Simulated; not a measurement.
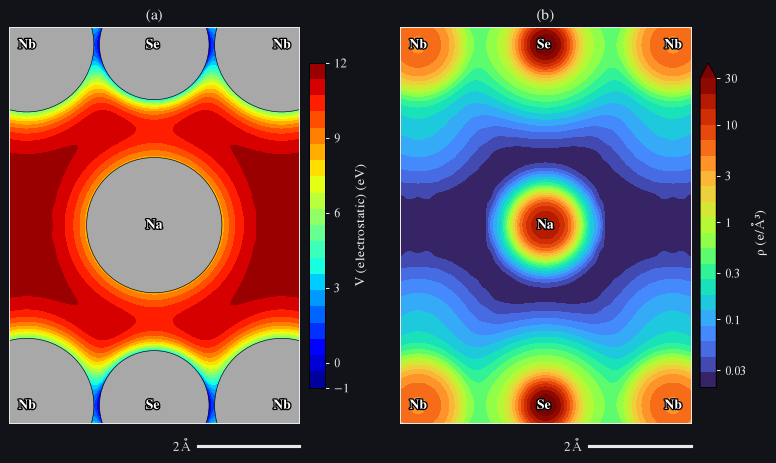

Figure. NaNbSe3. (a) electrostatic potential (local pseudopotential plus Hartree) felt by an electron; (b) valence pseudo-density on the (011) plane of the conventional cell. Grey discs cover the atomic cores in the potential map.

Space group Pm-3m; a cell that goes back to a database of computed crystals (as listed there, or changed since), not necessarily the ambient phase; started from the KZnF3-221 prototype, which need not be the ambient phase.

These are results of DFT, PBEsol, plane waves, PAW, not measurements.

Core electrons are frozen (PAW), and the valence fields are smoothed inside the atomic spheres.

```
Na Nb Se
1.0
     5.02421    0.00000    0.00000
     0.00000    5.02421    0.00000
     0.00000    0.00000    5.02421
Na Nb Se
1 1 3
Direct
  0.00000 0.00000 0.00000
  0.50000 0.50000 0.50000
  0.00000 0.50000 0.50000
  0.50000 0.00000 0.50000
  0.50000 0.50000 0.00000
```

> Describe what can be read from this map.

Atoms in the plane: Na, Nb and Se.
Nb–Se (2.51 Å): ρ is about 0.5 e/Å³ halfway.
Na–Se (3.55 Å): the density is about 0.05 e/Å³ at the midpoint, with its minimum of 0.02 e/Å³ about 1.4 Å from Na.
Between the atoms the lowest density in this plane is 0.01 e/Å³.
Outside the cores the potential energy rises away from the atoms and is highest about 2.3 Å from the nearest atoms; its zero is arbitrary.

Time and hardware: the PBEsol relaxation behind this (5 atoms in its input) took 7.1 s (wall time) on 2 threads of Arm Neoverse V2, with a peak memory of 0.43 GiB. The command was `dft run input.yaml --threads 2 --pin off --max-ram 2211MiB --backend cpu --events-out ev --progress --plain --runs-dir out`. The host was shared, and the program was a development build.
